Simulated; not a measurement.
# Mg2Cu: one candidate structure, part 2 of 4

Where does Mg2Cu go from the start given, beta-cristobalite type (Fd-3m, No. 227)?

DFT PBE, scalar-relativistic, plane waves, PAW.

### Step 3. Rough relaxation on the coarse mesh

Changes to input.yaml since step 2:

```diff
@@ -25 +25,6 @@
   eigenvalues: true
+relax:
+  adjacent_minimum: "off"
+  f_tol: 0.04
+  max_steps: 70
+  cell: { stress_tol: 0.4 }
```

On the command line:

```bash
$ dft run input.yaml --threads 1 --pin off --max-ram 2560MiB --backend cpu --events-out ev --progress --plain --runs-dir out
```

Log:

```text
Warning: RAYON_NUM_THREADS=1 ignored (pool sized by the plan → 1); use --threads N
Engine: dft, x86_64-unknown-linux-gnu
Pseudopotentials: kind: paw
Pseudopotential: Mg, paw, valence charge 10, recommended cutoff 420 eV (normal), Mg.paw
Pseudopotential: Cu, paw, valence charge 19, recommended cutoff 420 eV (normal), Cu.paw
Functional definition: PBE
  parameter kappa = 0.804
  parameter beta = 0.06672455060314922
  exchange = pbe_x(kappa = kappa, mu = beta*pi^2/3)
  correlation = pbe_c(beta = beta)
Crystal: 6 atoms, lattice volume = 128.275 Å³
Basis set: ecut = 420 eV, 2445 PW (Γ), exchange–correlation on 80×80×80 points (8 copies of the dense FFT grid, shifted against one another)
Bands: 47, of which v1, the nominal top of the filled ones, is band 39 counted from 1 (38 counted from 0)
Symmetry: 48 space group operations
Space group: Fd-3m (ITA 227), of the structure as read, at distance tolerance 5.0e-5 Å
k-points: 8 of 64
Non-local potential: Mg, projectors of the file, l = 0: 3, l = 1: 2, l = 2: 1
Non-local potential: Cu, projectors of the file, l = 0: 3, l = 1: 2, l = 2: 3, l = 3: 1
PAW form: soft (Blöchl's): semilocal exchange-correlation on the pseudo side does not see the compensation charge
PAW one-centre angular grid: Mg, 110 points (default); XC on 64 Gauss nodes
PAW one-centre angular grid: Cu, 590 points (default); XC on 64 Gauss nodes
Initial density: superposition of atomic densities (neutral atoms: chi_scale 0, normalization atom), corrected by the library's trained network
Initial wavefunctions: pseudopotential atomic-orbital guess
Functional: x = pbe(κ = 0.804, μ = 0.2195149727645171), c = pbe(β = 0.06672455060314922)
SCF iter   1: F=—  HF=-20915.708864 eV  |F-HF|=—  |Δ(HF+E_count)|=         —  Δρ=2.85e-2  dr2=5.91e-1  ethr=1.77e-3  ⟨swp⟩=8.1  Hψ=1641  notcnv=0  defer=1
preconditioner: auto → LDOS  [insulator: Δε(μ)=0.195 eV  Ē_g=9.351 eV  σ=0.100 eV  W_gap=0.58  n_scr=26 (ndim 8)  ℏωp=18.0 eV  f_vac=0.283  D(μ)=1.45/eV (n_scr^D=8)  ε∞_Penn≈4.7  β→1.0]
SCF iter   2: F=—  HF=-20916.494162 eV  |F-HF|=—  |Δ(HF+E_count)|=   7.85e-1  Δρ=6.77e-2  dr2=3.33e0  ethr=7.58e-4  ⟨swp⟩=3.0  Hψ=952  notcnv=0  defer=14  recentre
SCF iter   3: F=—  HF=-20915.604146 eV  |F-HF|=—  |Δ(HF+E_count)|=   8.90e-1  Δρ=1.16e-2  dr2=9.97e-2  ethr=7.58e-4  ⟨swp⟩=3.0  Hψ=883  notcnv=0  defer=14
SCF iter   4: F=—  HF=-20915.579645 eV  |F-HF|=—  |Δ(HF+E_count)|=   2.45e-2  Δρ=8.53e-4  dr2=3.30e-4  ethr=1.28e-4  ⟨swp⟩=2.0  Hψ=608  notcnv=0  defer=14
SCF iter   5: F=—  HF=-20915.579871 eV  |F-HF|=—  |Δ(HF+E_count)|=   2.26e-4  Δρ=1.19e-4  dr2=8.16e-6  ethr=4.23e-7  ⟨swp⟩=2.1  Hψ=632  notcnv=0  defer=14
SCF iter   6: F=—  HF=-20915.579859 eV  |F-HF|=—  |Δ(HF+E_count)|=   1.19e-5  Δρ=1.57e-5  dr2=3.84e-7  ethr=1.05e-8  ⟨swp⟩=2.0  Hψ=678  notcnv=0  defer=14
SCF iter   7: F=-20915.579860 eV  HF=-20915.579860 eV  |F-HF|=1.34e-9  |Δ(HF+E_count)|=   1.96e-7  Δρ=4.42e-6  dr2=3.78e-8  ethr=1.28e-10  ⟨swp⟩=10.8  Hψ=1690  notcnv=0
SCF 1 converged in 7 iterations: F = -20915.579860 eV  dr2 = 3.78e-8
relax step   1: F+E_penalty+E_count = -20915.57985955 eV  Δ(F+E_penalty+E_count) = +0.000e0 eV  max|allowed force component| = 1.480e-16 eV/Å  Δτ_max = 0.0000 Å  P = +76.331 GPa  Ω = 128.275 Å³  (7 SCF iters, dr2 threshold 1.00e-7 eV, accepted)
Crystal: 6 atoms, lattice volume = 147.965 Å³
Basis set: ecut = 420 eV, 2891 PW (Γ), exchange–correlation on 80×80×80 points (8 copies of the dense FFT grid, shifted against one another)
Initial density: handed on by an earlier stage of this run
Initial wavefunctions: those handed on with the density
iter 1 solved again at ethr=3.18e-5 eV; its pass at ethr=3.10e-3 eV (dr2=2.48e-2 eV) is discarded
SCF iter   1: F=—  HF=-20923.279406 eV  |F-HF|=—  |Δ(HF+E_count)|=         —  Δρ=5.94e-3  dr2=2.54e-2  ethr=3.18e-5  ⟨swp⟩=1.6  Hψ=1947  notcnv=0
preconditioner: auto → Resta (q_TF=auto, 2.452 Å⁻¹)  ε∞=5.1  [insulator: Δε(μ)=0.272 eV  Ē_g=8.293 eV  σ=0.100 eV  W_gap=0.53  n_scr=26 (ndim 8)  ℏωp=16.7 eV  f_vac=0.306  D(μ)=1.21/eV (n_scr^D=0)  ε∞_Penn≈5.1]
SCF iter   2: F=—  HF=-20923.282939 eV  |F-HF|=—  |Δ(HF+E_count)|=   3.53e-3  Δρ=3.30e-3  dr2=9.12e-3  ethr=3.18e-5  ⟨swp⟩=2.0  Hψ=488  notcnv=0
SCF iter   3: F=—  HF=-20923.292752 eV  |F-HF|=—  |Δ(HF+E_count)|=   9.81e-3  Δρ=3.73e-3  dr2=1.31e-2  ethr=1.17e-5  ⟨swp⟩=2.1  Hψ=679  notcnv=0
SCF iter   4: F=—  HF=-20923.290663 eV  |F-HF|=—  |Δ(HF+E_count)|=   2.09e-3  Δρ=9.06e-4  dr2=1.05e-3  ethr=1.17e-5  ⟨swp⟩=2.0  Hψ=720  notcnv=0
SCF iter   5: F=—  HF=-20923.290464 eV  |F-HF|=—  |Δ(HF+E_count)|=   1.99e-4  Δρ=3.95e-4  dr2=3.00e-4  ethr=1.35e-6  ⟨swp⟩=2.0  Hψ=498  notcnv=0
SCF iter   6: F=—  HF=-20923.290599 eV  |F-HF|=—  |Δ(HF+E_count)|=   1.34e-4  Δρ=1.23e-4  dr2=5.79e-5  ethr=3.85e-7  ⟨swp⟩=2.0  Hψ=483  notcnv=0
SCF iter   7: F=—  HF=-20923.290667 eV  |F-HF|=—  |Δ(HF+E_count)|=   6.84e-5  Δρ=7.18e-5  dr2=6.39e-6  ethr=7.43e-8  ⟨swp⟩=2.1  Hψ=488  notcnv=0
SCF iter   8: F=-20923.290675 eV  HF=-20923.290674 eV  |F-HF|=7.83e-7  |Δ(HF+E_count)|=   6.93e-6  Δρ=1.25e-5  dr2=3.08e-7  ethr=7.69e-10  ⟨swp⟩=7.9  Hψ=1803  notcnv=0
SCF 2 converged in 8 iterations: F = -20923.290675 eV  dr2 = 3.08e-7
relax step   2: F+E_penalty+E_count = -20923.29067469 eV  Δ(F+E_penalty+E_count) = -7.711e0 eV  max|allowed force component| = 1.904e-16 eV/Å  Δτ_max = 0.0000 Å  P = +51.191 GPa  Ω = 147.965 Å³  energy of the carried Pulay correction = -5.759e-3 eV  (8 SCF iters, dr2 threshold 6.00e-7 eV, accepted)
Crystal: 6 atoms, lattice volume = 169.573 Å³
Basis set: ecut = 420 eV, 3287 PW (Γ), exchange–correlation on 80×80×80 points (8 copies of the dense FFT grid, shifted against one another)
iter 1 solved again at ethr=6.80e-5 eV; its pass at ethr=3.10e-3 eV (dr2=5.30e-2 eV) is discarded
SCF iter   1: F=—  HF=-20928.920747 eV  |F-HF|=—  |Δ(HF+E_count)|=         —  Δρ=5.64e-3  dr2=5.37e-2  ethr=6.80e-5  ⟨swp⟩=1.4  Hψ=2006  notcnv=0
preconditioner: auto → Resta (q_TF=auto, 2.397 Å⁻¹)  ε∞=5.1  [insulator: Δε(μ)=0.223 eV  Ē_g=7.707 eV  σ=0.100 eV  W_gap=0.51  n_scr=50 (ndim 8)  ℏωp=15.6 eV  f_vac=0.341  D(μ)=1.13/eV (n_scr^D=0)  ε∞_Penn≈5.1]
SCF iter   2: F=—  HF=-20928.912112 eV  |F-HF|=—  |Δ(HF+E_count)|=   8.63e-3  Δρ=4.27e-3  dr2=1.10e-2  ethr=6.80e-5  ⟨swp⟩=2.0  Hψ=508  notcnv=0
SCF iter   3: F=—  HF=-20928.913609 eV  |F-HF|=—  |Δ(HF+E_count)|=   1.50e-3  Δρ=2.17e-3  dr2=8.02e-3  ethr=1.41e-5  ⟨swp⟩=2.0  Hψ=744  notcnv=0
SCF iter   4: F=—  HF=-20928.913849 eV  |F-HF|=—  |Δ(HF+E_count)|=   2.39e-4  Δρ=1.37e-3  dr2=2.81e-3  ethr=1.03e-5  ⟨swp⟩=2.0  Hψ=498  notcnv=0
SCF iter   5: F=—  HF=-20928.914098 eV  |F-HF|=—  |Δ(HF+E_count)|=   2.49e-4  Δρ=2.76e-4  dr2=2.97e-4  ethr=3.60e-6  ⟨swp⟩=2.0  Hψ=483  notcnv=0
SCF iter   6: F=—  HF=-20928.914210 eV  |F-HF|=—  |Δ(HF+E_count)|=   1.12e-4  Δρ=1.26e-4  dr2=5.96e-5  ethr=3.81e-7  ⟨swp⟩=2.5  Hψ=587  notcnv=0
SCF iter   7: F=—  HF=-20928.914287 eV  |F-HF|=—  |Δ(HF+E_count)|=   7.78e-5  Δρ=4.20e-5  dr2=3.83e-6  ethr=7.65e-8  ⟨swp⟩=2.1  Hψ=488  notcnv=0
SCF iter   8: F=-20928.914299 eV  HF=-20928.914298 eV  |F-HF|=1.21e-6  |Δ(HF+E_count)|=   1.04e-5  Δρ=8.77e-6  dr2=2.22e-7  ethr=7.69e-10  ⟨swp⟩=8.2  Hψ=1847  notcnv=0
SCF 3 converged in 8 iterations: F = -20928.914299 eV  dr2 = 2.22e-7
relax step   3: F+E_penalty+E_count = -20928.91429898 eV  Δ(F+E_penalty+E_count) = -5.624e0 eV  max|allowed force component| = 1.480e-16 eV/Å  Δτ_max = 0.0000 Å  P = +33.512 GPa  Ω = 169.573 Å³  energy of the carried Pulay correction = -1.121e-2 eV  (8 SCF iters, dr2 threshold 6.00e-7 eV, accepted)
[... from here on, the SCF cycles and remarks between the steps are left out ...]
relax step   4: F+E_penalty+E_count = -20932.89240898 eV  Δ(F+E_penalty+E_count) = -3.978e0 eV  max|allowed force component| = 2.375e-16 eV/Å  Δτ_max = 0.0000 Å  P = +19.841 GPa  Ω = 193.821 Å³  energy of the carried Pulay correction = -1.648e-2 eV  (7 SCF iters, dr2 threshold 6.00e-7 eV, accepted)
relax step   5: F+E_penalty+E_count = -20935.12671756 eV  Δ(F+E_penalty+E_count) = -2.234e0 eV  max|allowed force component| = 2.035e-16 eV/Å  Δτ_max = 0.0000 Å  P = +8.275 GPa  Ω = 219.588 Å³  energy of the carried Pulay correction = -2.129e-2 eV  (8 SCF iters, dr2 threshold 6.00e-7 eV, accepted)
relax step   6: F+E_penalty+E_count = -20935.62072988 eV  Δ(F+E_penalty+E_count) = -4.940e-1 eV  max|allowed force component| = 1.449e-16 eV/Å  Δτ_max = 0.0000 Å  P = -1.309 GPa  Ω = 242.604 Å³  energy of the carried Pulay correction = -2.505e-2 eV  (8 SCF iters, dr2 threshold 6.00e-7 eV, accepted)
relax step   7: F+E_penalty+E_count = -20935.63410066 eV  Δ(F+E_penalty+E_count) = -1.337e-2 eV  max|allowed force component| = 1.681e-16 eV/Å  Δτ_max = 0.0000 Å  P = +0.107 GPa  Ω = 239.180 Å³  energy of the carried Pulay correction = -2.452e-2 eV  (7 SCF iters, dr2 threshold 6.00e-7 eV, accepted)
relax step   8: F+E_penalty+E_count = -20937.44172620 eV  Δ(F+E_penalty+E_count) = -1.808e0 eV  max|allowed force component| = 2.714e-16 eV/Å  Δτ_max = 0.0000 Å  P = +10.071 GPa  Ω = 239.180 Å³  stress off target by 1.01e1 GPa  SCF on the basis re-selected at this cell (its energy is not comparable with the rows above)  (10 SCF iters)
relax step   9: F+E_penalty+E_count = -20938.65595681 eV  Δ(F+E_penalty+E_count) = -1.214e0 eV  max|allowed force component| = 1.974e-16 eV/Å  Δτ_max = 0.0000 Å  P = +6.669 GPa  Ω = 262.770 Å³  energy of the carried Pulay correction = -2.757e-3 eV  (9 SCF iters, dr2 threshold 6.00e-7 eV, accepted)
relax step  10: F+E_penalty+E_count = -20939.63963365 eV  Δ(F+E_penalty+E_count) = -9.837e-1 eV  max|allowed force component| = 9.560e-17 eV/Å  Δτ_max = 0.0000 Å  P = +3.613 GPa  Ω = 294.206 Å³  energy of the carried Pulay correction = -6.981e-3 eV  (8 SCF iters, dr2 threshold 6.00e-7 eV, accepted)
relax step  11: F+E_penalty+E_count = -20940.14400646 eV  Δ(F+E_penalty+E_count) = -5.044e-1 eV  max|allowed force component| = 9.946e-17 eV/Å  Δτ_max = 0.0000 Å  P = +1.302 GPa  Ω = 328.054 Å³  energy of the carried Pulay correction = -1.076e-2 eV  (8 SCF iters, dr2 threshold 6.00e-7 eV, accepted)
relax step  12: F+E_penalty+E_count = -20940.23137400 eV  Δ(F+E_penalty+E_count) = -8.737e-2 eV  max|allowed force component| = 1.156e-16 eV/Å  Δτ_max = 0.0000 Å  P = -0.024 GPa  Ω = 350.744 Å³  energy of the carried Pulay correction = -1.295e-2 eV  (7 SCF iters, dr2 threshold 6.00e-7 eV, accepted)
relax step  13: F+E_penalty+E_count = -20940.38348705 eV  Δ(F+E_penalty+E_count) = -1.521e-1 eV  max|allowed force component| = 6.245e-17 eV/Å  Δτ_max = 0.0000 Å  P = +0.846 GPa  Ω = 350.744 Å³  stress off target by 8.46e-1 GPa  SCF on the basis re-selected at this cell (its energy is not comparable with the rows above)  (10 SCF iters)
relax step  14: F+E_penalty+E_count = -20940.44224914 eV  Δ(F+E_penalty+E_count) = -5.876e-2 eV  max|allowed force component| = 7.787e-17 eV/Å  Δτ_max = 0.0000 Å  P = +0.388 GPa  Ω = 366.433 Å³  energy of the carried Pulay correction = -8.094e-4 eV  (7 SCF iters, dr2 threshold 6.00e-7 eV, accepted)
relax step  15: F+E_penalty+E_count = -20940.46005464 eV  Δ(F+E_penalty+E_count) = -1.781e-2 eV  max|allowed force component| = 8.789e-17 eV/Å  Δτ_max = 0.0000 Å  P = +0.044 GPa  Ω = 380.864 Å³  energy of the carried Pulay correction = -2.025e-3 eV  (8 SCF iters, accepted)
Basis set: ecut = 420 eV, 7391 PW (Γ), exchange–correlation on 120×120×120 points (8 copies of the dense FFT grid, shifted against one another)
iter 1 solved again at ethr=1.70e-6 eV; its pass at ethr=3.10e-3 eV (dr2=1.33e-3 eV) is discarded
SCF iter   1: F=—  HF=-20940.424445 eV  |F-HF|=—  |Δ(HF+E_count)|=         —  Δρ=4.72e-4  dr2=6.22e-4  ethr=1.70e-6  ⟨swp⟩=3.0  Hψ=2360  notcnv=0
preconditioner: auto → LDOS  [insulator: Δε(μ)=0.150 eV  Ē_g=4.693 eV  σ=0.100 eV  W_gap=0.66  n_scr=58 (ndim 8)  ℏωp=10.4 eV  f_vac=0.476  D(μ)=2.22/eV (n_scr^D=8)  ε∞_Penn≈5.9  β→1.0]
SCF iter   2: F=—  HF=-20940.461014 eV  |F-HF|=—  |Δ(HF+E_count)|=   3.66e-2  Δρ=1.60e-4  dr2=5.47e-4  ethr=7.98e-7  ⟨swp⟩=3.6  Hψ=666  notcnv=0
SCF iter   3: F=—  HF=-20940.458929 eV  |F-HF|=—  |Δ(HF+E_count)|=   2.08e-3  Δρ=1.71e-4  dr2=1.39e-4  ethr=7.01e-7  ⟨swp⟩=2.0  Hψ=506  notcnv=0
SCF iter   4: F=—  HF=-20940.456052 eV  |F-HF|=—  |Δ(HF+E_count)|=   2.88e-3  Δρ=9.93e-5  dr2=4.74e-5  ethr=1.78e-7  ⟨swp⟩=2.9  Hψ=510  notcnv=0
SCF iter   5: F=—  HF=-20940.460272 eV  |F-HF|=—  |Δ(HF+E_count)|=   4.22e-3  Δρ=3.57e-5  dr2=1.13e-5  ethr=6.08e-8  ⟨swp⟩=3.1  Hψ=611  notcnv=0
SCF iter   6: F=—  HF=-20940.461032 eV  |F-HF|=—  |Δ(HF+E_count)|=   7.60e-4  Δρ=1.22e-5  dr2=1.07e-6  ethr=1.45e-8  ⟨swp⟩=2.9  Hψ=517  notcnv=0
SCF iter   7: F=—  HF=-20940.461027 eV  |F-HF|=—  |Δ(HF+E_count)|=   5.36e-6  Δρ=1.83e-6  dr2=2.61e-8  ethr=1.37e-9  ⟨swp⟩=2.2  Hψ=526  notcnv=0
SCF iter   8: F=-20940.461027 eV  HF=-20940.461027 eV  |F-HF|=6.06e-9  |Δ(HF+E_count)|=   2.49e-7  Δρ=3.85e-7  dr2=9.47e-10  ethr=4.92e-12  ⟨swp⟩=6.8  Hψ=1691  notcnv=0
SCF 16 converged in 8 iterations: F = -20940.461027 eV  dr2 = 9.47e-10
relax step  16: F+E_penalty+E_count = -20940.46102719 eV  Δ(F+E_penalty+E_count) = -9.726e-4 eV  max|allowed force component| = 4.626e-17 eV/Å  Δτ_max = 0.0000 Å  P = +0.035 GPa  Ω = 380.864 Å³  stress off target by 3.54e-2 GPa  SCF on the basis re-selected at this cell (its energy is not comparable with the rows above)  (8 SCF iters)
basis re-selected at this cell: Δ(F+E_penalty+E_count) = -9.726e-4 eV, ΔP = -0.008 GPa vs the last step (what re-selecting the basis moved, of the pressure what is left beyond the Pulay correction that the steps carried, after the strain that the cell walked since its last selection, with what the two solves' SCF thresholds leave and, on support functions, any second-order correction that the steps lacked; it is no measure of the basis error at this ecutwfc). The dense FFT grid was sized anew with the basis: this SCF ran on 60×60×60 points, the steps before it on 54×54×54, so part of this shift can come from that change (see relax.cell in the input reference). This SCF's stress stands 3.54e-2 GPa from its target on what of the cell is left free (relax.cell.stress_tol is 4.00e-1 GPa) and its largest allowed force component is 4.63e-17 eV/Å (relax.f_tol is 4.00e-2 eV/Å): within both
SCF converged after 8 iterations
Free energy (F): -20940.461027 eV
Harris-Foulkes:  -20940.461027 eV  (|F-HF|=6.06e-9)
Internal energy: -20940.449569 eV  (E = F + TS)
E sigma→0 (E₀):  -20940.455298 eV
Entropy (-TS):   -0.011458 eV (-1.910 meV/atom)
Fermi energy:    -0.053691 eV
--- Per-component energies (eV) ---
  E_band       = -3010.100352
  E_kinetic    = 895.340070
  E_local      = -26368.889786  (includes V_loc(G=0)·N_el)
  E_nonlocal   = 1170.412878
  E_hartree    = 11346.141762
  E_xc         = -284.445215
  E_vxc        = -366.326377  (∫ρ·V_xc dr)
  E_paw        = -4503.964999  (= ΣΔE_a)
  E_vpaw       = -1032.918983  (= ΣTr[D̂ρ^β])
  E_aug_tail   = 0.000572  (compensation charges beyond the density's cutoff)
  E_ewald      = -3195.044850
  E_smearing   = -0.011458  (= −TS)
  E_closure    = -0.000000  (closes the sum)
  Σ components = -20940.461027   (vs F -20940.461027, Δ=0.00e0)
--- Forces (eV/Å), atoms counted from 1 ---
  atom   1  Mg     0.00000000     0.00000000     0.00000000
  atom   2  Mg     0.00000000     0.00000000     0.00000000
  atom   3  Mg     0.00000000     0.00000000    -0.00000000
  atom   4  Mg     0.00000000     0.00000000     0.00000000
  atom   5  Cu     0.00000000    -0.00000000    -0.00000000
  atom   6  Cu    -0.00000000     0.00000000    -0.00000000
  max |Σ_I F_I| component: 3.70e-17 eV/Å
--- Stress (GPa, compression-positive) ---
        0.035399      -0.000000      -0.000000
       -0.000000       0.035399      -0.000000
       -0.000000       0.000000       0.035399
  P = ⅓ Tr σ = 0.0354 GPa (0.354 kbar)
--- Band table (eV; the first three rows and the last of 8) ---
  k-point 0: bands = ["-112.5882", "-112.5882", "-76.2012", "-76.2012", "-76.2012", "-76.2012", "-69.9689", "-69.9689", "-69.9689", "-69.9688", "-69.9688", "-69.9688", "-42.9848", "-42.9848", "-42.9847", "-42.9847", "-42.9847", "-42.9844", "-42.9844", "-42.9844", "-42.9208", "-42.9194", "-42.9194", "-42.9194", "-4.6225", "-3.0238", "-3.0238", "-3.0238", "-2.9470", "-2.8646", "-2.8646", "-2.8646", "-2.8451", "-2.8451", "-2.7903", "-2.7903", "-0.9286", "-0.9286", "-0.9286", "0.3265", "0.3265", "0.3265", "2.1075", "2.2469", "2.2469", "4.0576", "4.0576"]
  k-point 1: bands = ["-112.5882", "-112.5882", "-76.2012", "-76.2012", "-76.2012", "-76.2012", "-69.9689", "-69.9689", "-69.9689", "-69.9689", "-69.9688", "-69.9688", "-42.9847", "-42.9847", "-42.9847", "-42.9847", "-42.9847", "-42.9844", "-42.9844", "-42.9844", "-42.9206", "-42.9196", "-42.9194", "-42.9194", "-4.5103", "-3.3431", "-3.0225", "-3.0225", "-2.8882", "-2.8639", "-2.8639", "-2.8628", "-2.8389", "-2.8389", "-2.7955", "-2.7955", "-1.0310", "-1.0310", "-0.8887", "0.5264", "0.5264", "0.5484", "2.2729", "2.2729", "2.6280", "3.6942", "3.9359"]
  k-point 2: bands = ["-112.5882", "-112.5882", "-76.2012", "-76.2012", "-76.2012", "-76.2012", "-69.9689", "-69.9689", "-69.9689", "-69.9689", "-69.9688", "-69.9688", "-42.9847", "-42.9847", "-42.9847", "-42.9846", "-42.9846", "-42.9845", "-42.9845", "-42.9844", "-42.9204", "-42.9198", "-42.9194", "-42.9194", "-4.3413", "-3.6462", "-3.0212", "-3.0212", "-2.8824", "-2.8641", "-2.8641", "-2.8589", "-2.8282", "-2.8282", "-2.8043", "-2.8043", "-1.1140", "-1.1140", "-0.9034", "0.6924", "0.6924", "0.9862", "2.6610", "2.6610", "2.7998", "3.0750", "3.0750"]
  k-point 7: bands = ["-112.5882", "-112.5882", "-76.2012", "-76.2012", "-76.2012", "-76.2012", "-69.9689", "-69.9689", "-69.9689", "-69.9689", "-69.9688", "-69.9688", "-42.9847", "-42.9847", "-42.9846", "-42.9846", "-42.9845", "-42.9845", "-42.9845", "-42.9845", "-42.9201", "-42.9201", "-42.9194", "-42.9194", "-4.0268", "-4.0268", "-3.0192", "-3.0192", "-2.8695", "-2.8695", "-2.8594", "-2.8594", "-2.8173", "-2.8173", "-2.8157", "-2.8157", "-1.3463", "-1.3463", "-0.0141", "-0.0141", "1.1531", "1.1531", "2.4223", "2.4223", "2.8992", "2.8992", "4.1016"]
--- Relaxed structure (13 steps of the walk, 13 accepted, 3 SCFs on fresh bases) ---
  F+E_penalty+E_count = -20940.46102719 eV   max|allowed force component| = 4.626e-17 eV/Å   (the final SCF, on the basis selected at the relaxed cell)
  cell:  # Å, volume = 380.8638 Å³
    - [-9.649359007187136e-34, 5.753249776086237, 5.7532497760862364]
    - [5.7532497760862364, 2.8024528379836893e-34, 5.7532497760862364]
    - [5.7532497760862364, 5.753249776086237, 2.6018243442973104e-33]
  atoms:
    - { symbol: Mg, position: [0.6249999999999999, 0.6250000000000001, 0.625] }
    - { symbol: Mg, position: [0.12499999999999983, 0.625, 0.625] }
    - { symbol: Mg, position: [0.625, 0.625, 0.12499999999999978] }
    - { symbol: Mg, position: [0.6249999999999999, 0.125, 0.6249999999999998] }
    - { symbol: Cu, position: [0.49999999999999994, 0.5, 0.5] }
    - { symbol: Cu, position: [0.75, 0.7500000000000002, 0.7499999999999999] }
```

It took 80 s on 1 thread of Intel Xeon Platinum 8375C at 2.90GHz (Ice Lake), shared host; peak memory 0.65 GiB.

Step by step:

| step | E - E(step 1) (eV/cell) | largest force component (eV/Å) | pressure (GPa) | volume (Å³) |
| --- | --- | --- | --- | --- |
| 1 | 0.0000 | 0.0000 | 76.33 | 128.28 |
| 2 | -7.7108 | 0.0000 | 51.19 | 147.96 |
| 3 | -13.3344 | 0.0000 | 33.51 | 169.57 |
| 4 | -17.3125 | 0.0000 | 19.84 | 193.82 |
| 5 | -19.5469 | 0.0000 | 8.28 | 219.59 |
| 6 | -20.0409 | 0.0000 | -1.31 | 242.60 |
| 7 | -20.0542 | 0.0000 | 0.11 | 239.18 |
| 8 | -21.8619 | 0.0000 | 10.07 | 239.18 |
| 9 | -23.0761 | 0.0000 | 6.67 | 262.77 |
| 10 | -24.0598 | 0.0000 | 3.61 | 294.21 |
| 11 | -24.5641 | 0.0000 | 1.30 | 328.05 |
| 12 | -24.6515 | 0.0000 | -0.02 | 350.74 |
| 13 | -24.8036 | 0.0000 | 0.85 | 350.74 |
| 14 | -24.8624 | 0.0000 | 0.39 | 366.43 |
| 15 | -24.8802 | 0.0000 | 0.04 | 380.86 |
| 16 | -24.8812 | 0.0000 | 0.04 | 380.86 |

Step 1 is the start. Steps 8, 13, 16 each repeat the geometry before them on a plane-wave basis chosen anew, so the energy can jump there without any move.

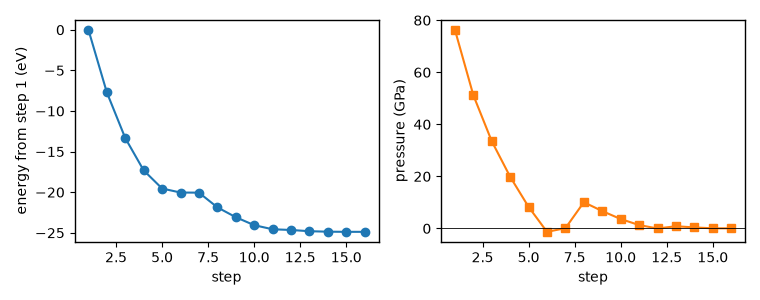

Energy and pressure along the relaxation.

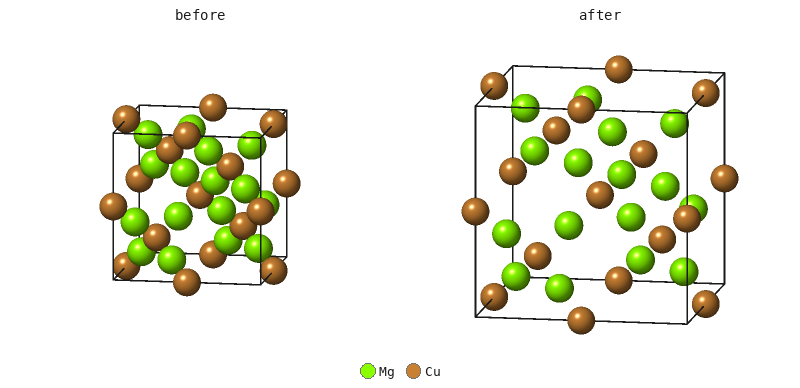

The structure before (left) and after (right) the relaxation, drawn at the same scale.

Lengths and angles in the start's conventional setting:

|  | before | after | change |
| --- | --- | --- | --- |
| a (Å) | 8.006 | 11.506 | +43.7 % |
| b (Å) | 8.006 | 11.506 | +43.7 % |
| c (Å) | 8.006 | 11.506 | +43.7 % |
| volume (Å³/atom) | 21.38 | 63.48 | +196.9 % |
| shortest distance (Å) | 1.733 | 2.491 | +43.7 % |
| space group (0.01 Å) | Fd-3m | Fd-3m | same |

Forces and stress were held to the start's 48 operations: a distortion of lower symmetry was not tested.

(Continued in part 3 of 4.)
